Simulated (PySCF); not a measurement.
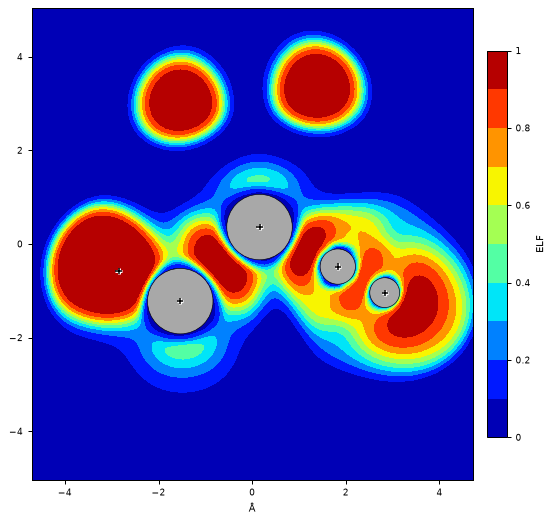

The ELF on a plane through atoms (crosses mark nuclei in the plane; grey discs cover the cores).

The calculation used PBE0/def2-SVPD, SCF density, gas phase in PySCF.

Candidates:
A. C4H9NSi2
B. C4H14GaN (SMILES CC[N+](C)(C)[GaH3-])
C. C4H4F2 (SMILES FCC1=C(F)C1)

Which system is this?

Answer. Candidate A: C4H9NSi2 on the plane of atoms Si3, Si4 and H9, which holds N, C, Si and H. C–N (1.15 Å): the ELF peaks at about 0.90 between the atoms; a multiple bond. C–Si (1.87 Å): the ELF peaks at about 1 between the atoms (a covalent bond).

Cost: 3 timed runs behind this (TDDFT PBE0/def2-SVPD; inputs of 10 to 20 atoms) took 57 s to 1.9 min of wall time each, on one thread of Arm Neoverse N1. The hosts were shared with other jobs.
